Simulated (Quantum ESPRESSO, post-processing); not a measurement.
# GaN/Ga(1-x)Al(x)N (10-10) interfaces, on the lattice of GaN, stepped through the share x of Al, part 10 of 10

Aim: how the results for GaN/Ga(1-x)Al(x)N (10-10) interfaces, on the lattice of GaN change with the share x of Al.

Quantum ESPRESSO 7.5; plane-wave DFT, LDA, GBRV ultrasoft pseudopotentials.

So far. Step 15 (Relaxing cell and ions, 0.75):  The last row is no step: it is a fresh SCF in the final cell with a new plane-wave basis, +3 meV from the row before. Step 19 (Variable-cell relaxation, 1):  The last row is no step: it is a fresh SCF in the final cell with a new plane-wave basis, +2 meV from the row before.

## (21) SCF with pw.x, 1

System of this step: GaN/Ga(1-x)Al(x)N (10-10) superlattice, x = 4/4. The cell holds 32 atoms: 8 Ga, 16 N and 8 Al. Its edges and angles: a = 3.154 Å, b = 5.142 Å, c = 21.461 Å, α = 90.0°, β = 90.0°, γ = 90.0°. The structure's axis is c.

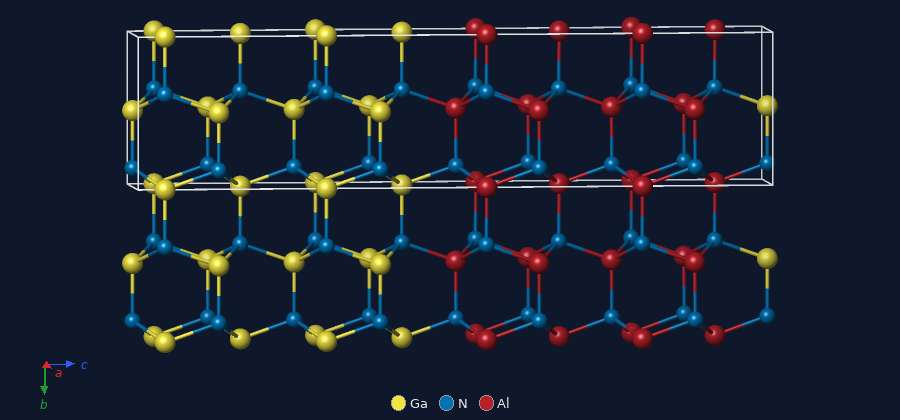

The cell of this step (gallium yellow, nitrogen blue, aluminium red). 1×2×1 cells are drawn. Some periodic images of atoms are drawn too.

m3.scf.in reads:

```
&control
  prefix = 'm3.scf'
  outdir = './out'
  pseudo_dir = './pseudo'
  calculation = 'scf'
  tprnfor = .true.
/
&system
  ibrav = 0
  nat = 32
  ntyp = 3
  ecutwfc = 40
  ecutrho = 200
  occupations = 'smearing'
  smearing = 'fd'
  degauss = 0.002
/
&electrons
  conv_thr = 1e-08
  mixing_beta = 0.4
  electron_maxstep = 160
  mixing_mode = 'TF'
  mixing_ndim = 12
/
ATOMIC_SPECIES
  Ga  69.7230  ga_lda_v1.4.uspp.F.UPF
  N   14.0070  n_lda_v1.2.uspp.F.UPF
  Al  26.9815  al_lda_v1.uspp.F.UPF
CELL_PARAMETERS angstrom
  3.15391494600000 0.00000000000000 0.00000000000000
  0.00000000000000 5.14194925300000 0.00000002900000
  0.00000000000000 0.00000000000000 21.46136106000000
ATOMIC_POSITIONS crystal
  Ga  0.500000000000 0.500307347800 0.000000000000
  N   0.500000000000 0.876692535000 0.000000041846
  Ga  0.000000000000 0.000307532300 0.042422695316
  N   0.000000000000 0.376692647100 0.042422473131
  Ga  0.000000000000 0.500307498000 0.127268344533
  N   0.000000000000 0.876692616000 0.127268584740
  Ga  0.500000000000 0.000307346400 0.169691065812
  N   0.500000000000 0.376692477400 0.169691005029
  Ga  0.500000000000 0.500307347800 0.254537013041
  N   0.500000000000 0.876692535000 0.254537054887
  Ga  0.000000000000 0.000307532300 0.296959708357
  N   0.000000000000 0.376692647100 0.296959486172
  Ga  0.000000000000 0.500307498000 0.381805357574
  N   0.000000000000 0.876692616000 0.381805597780
  Ga  0.500000000000 0.000307346400 0.424228078853
  N   0.500000000000 0.376692477400 0.424228018069
  Al  0.500000000000 0.500560013800 0.509074026081
  N   0.500000000000 0.876439986300 0.509675037860
  Al  0.000000000000 0.000560013300 0.549471609736
  N   0.000000000000 0.376439986200 0.548870597883
  Al  0.000000000000 0.500560013600 0.631805519561
  N   0.000000000000 0.876439986400 0.632406531463
  Al  0.500000000000 0.000560014100 0.672203103191
  N   0.500000000000 0.376439986400 0.671602091388
  Al  0.500000000000 0.500560013800 0.754537013041
  N   0.500000000000 0.876439986300 0.755138024820
  Al  0.000000000000 0.000560013300 0.794934596695
  N   0.000000000000 0.376439986200 0.794333584843
  Al  0.000000000000 0.500560013600 0.877268506520
  N   0.000000000000 0.876439986400 0.877869518422
  Al  0.500000000000 0.000560014100 0.917666090150
  N   0.500000000000 0.376439986400 0.917065078347
K_POINTS automatic
  6 5 1 0 0 0
```

Started as:

```sh
$ OMP_NUM_THREADS=1 mpirun -n 4 pw.x -nk 2 -in m3.scf.in > m3.scf.out
```

Output:

```text
[banner, memory and clock lines left out]
Program PWSCF v.7.5 starts
[...]
Message from routine setup:
[...]
number of electrons       =       256.00
     number of Kohn-Sham states=          154
     kinetic-energy cutoff     =      40.0000  Ry
     charge density cutoff     =     200.0000  Ry
[...]
number of k points=    12  Fermi-Dirac smearing, width (Ry)=  0.0020
[...]
Dense  grid:   112343 G-vectors     FFT dimensions: (  27,  45, 192)
[...]
Starting wfcs are  192 randomized atomic wfcs
[...]
estimated scf accuracy    <    4154.62200302 Ry
[...]
negative rho (up, down):  5.286E-02 0.000E+00
[...]
estimated scf accuracy    <    2679.69912453 Ry
[...]
negative rho (up, down):  7.548E-03 0.000E+00
[...]
estimated scf accuracy    <     127.58517083 Ry
[...]
negative rho (up, down):  1.638E-05 0.000E+00
[...]
estimated scf accuracy    <      40.86390743 Ry
[...]
negative rho (up, down):  1.444E-05 0.000E+00
[...]
estimated scf accuracy    <     235.08177803 Ry
[...]
estimated scf accuracy    <      77.73460057 Ry
[...]
negative rho (up, down):  3.514E-03 0.000E+00
[...]
estimated scf accuracy    <       2.17062150 Ry
[...]
negative rho (up, down):  2.471E-02 0.000E+00
[...]
estimated scf accuracy    <       1.04730951 Ry
[...]
negative rho (up, down):  1.147E-03 0.000E+00
[...]
estimated scf accuracy    <       0.74360316 Ry
[...]
negative rho (up, down):  9.252E-04 0.000E+00
[...]
estimated scf accuracy    <       1.00671853 Ry
[...]
negative rho (up, down):  4.943E-04 0.000E+00
[...]
estimated scf accuracy    <       0.83168711 Ry
[...]
negative rho (up, down):  8.387E-05 0.000E+00
[...]
estimated scf accuracy    <       0.64452564 Ry
[...]
estimated scf accuracy    <       0.57128211 Ry
[...]
estimated scf accuracy    <       0.43326535 Ry
[...]
estimated scf accuracy    <       0.30526084 Ry
[...]
estimated scf accuracy    <       0.24714411 Ry
[...]
estimated scf accuracy    <       0.20833832 Ry
[...]
estimated scf accuracy    <       0.12848587 Ry
[...]
estimated scf accuracy    <       0.06964454 Ry
[...]
estimated scf accuracy    <       0.01037959 Ry
[...]
estimated scf accuracy    <       0.00150877 Ry
[...]
estimated scf accuracy    <       0.00025544 Ry
[...]
estimated scf accuracy    <       0.00020260 Ry
[...]
estimated scf accuracy    <       0.00007222 Ry
[...]
estimated scf accuracy    <       0.00000856 Ry
[...]
estimated scf accuracy    <       0.00000540 Ry
[...]
estimated scf accuracy    <       0.00000189 Ry
[...]
estimated scf accuracy    <       0.00000094 Ry
[...]
estimated scf accuracy    <       0.00000059 Ry
[...]
estimated scf accuracy    <       0.00000046 Ry
[...]
estimated scf accuracy    <       0.00000029 Ry
[...]
estimated scf accuracy    <       0.00000013 Ry
[...]
estimated scf accuracy    <       0.00000009 Ry
[...]
estimated scf accuracy    <       0.00000003 Ry
[...]
estimated scf accuracy    <       0.00000002 Ry
[...]
the Fermi energy is    10.5724 ev
!    total energy              =   -3697.86902274 Ry
     estimated scf accuracy    <          8.5E-09 Ry
     smearing contrib. (-TS)   =       0.00000000 Ry
     internal energy E=F+TS    =   -3697.86902274 Ry
[...]
one-electron contribution =   -8506.02852531 Ry
     hartree contribution      =    4387.10520284 Ry
     xc contribution           =    -504.04379845 Ry
     ewald contribution        =     925.09809817 Ry
     convergence has been achieved in  36 iterations
[...]
Total force =     0.058465     Total SCF correction =     0.000640
[...]
```

The job ended after 9.7 min (4 MPI ranks of Arm Neoverse V1, shared host; peak memory 1.1 GiB).

This step gave:

| Item | Value |
| --- | --- |
| free energy | -50312.0711 eV |
| Fermi energy | 10.57 eV |

## (22) The line-up

This step gave:

```
mean potential in the stack, first crystal                       : 3.171 eV
slope of the running mean in the stack, first crystal            : 5.12e-4 eV/Å
mean potential in the stack, second crystal                      : 3.189 eV
valence top over the bulk's mean potential, second crystal       : 5.271 eV
conduction bottom over the bulk's mean potential, second crystal : 9.194 eV
slope of the running mean in the stack, second crystal           : -5.64e-4 eV/Å
period along the stack, second crystal                           : 5.268 Å
```

## (23) The series side by side

The series in one table:

```
the share x of Al  valence offset (eV)  conduction offset (eV)  gap of the second crystal on the mesh (eV)  period of the second crystal (Å)
             0.25              -0.2639                   0.126                                       2.513                              5.41
              0.5              -0.2842                  0.3933                                       2.801                             5.364
             0.75              -0.5081                    0.74                                       3.371                             5.312
                1              -0.7961                   1.003                                       3.923                             5.268
```

## (24) Worked from the printed numbers

For the member at 1: valence offset = (5.271 + 3.189) − (6.085 + 3.171) = -0.796 eV, each valence top over its crystal's mean potential plus that mean in the stack.

A least-squares line through the valence offset has a slope of -0.728 eV per unit of the series and misses single members by up to 0.088 eV.

## (25) Outcome

| Quantity | Value |
| --- | --- |
| valence offset, at 0.25 and at 1 | -0.26, -0.80 eV |
| conduction offset, at 0.25 and at 1 | 0.13, 1.00 eV |
| gap of the second crystal on the mesh, at 0.25 and at 1 | 2.51, 3.92 eV |
| period of the second crystal, at 0.25 and at 1 | 5.41, 5.27 Å |

**Reading.** The series holds 4 members (LDA, GBRV ultrasoft). From 0.25 to 1 the valence offset falls from -0.26 to -0.80 eV. From 0.25 to 1 the conduction offset rises from 0.13 to 1.00 eV. From 0.25 to 1 the gap of the second crystal on the mesh rises from 2.51 to 3.92 eV. From 0.25 to 1 the period of the second crystal falls from 5.41 to 5.27 Å. Ordered cells stand for random alloys; interfaces are abrupt and unrelaxed; gaps of this level are too small; no spin-orbit coupling; edges are those of the mesh.

[Logs are printed without paths, hosts, clocks, repeated set-up lines and the standing remarks that a program may print on its own settings, such as how far it seeks lower states.]

[Hosts, paths, dates, database ids (printed as entryN), source tags and the programs' standing remarks are cut or masked in the printed files.]

[Maps of the electrostatic potential energy from the unnamed code leave out the sawtooth potential of an applied field or a dipole correction, so their vacuum need not be flat; planar profiles and work functions include it.]
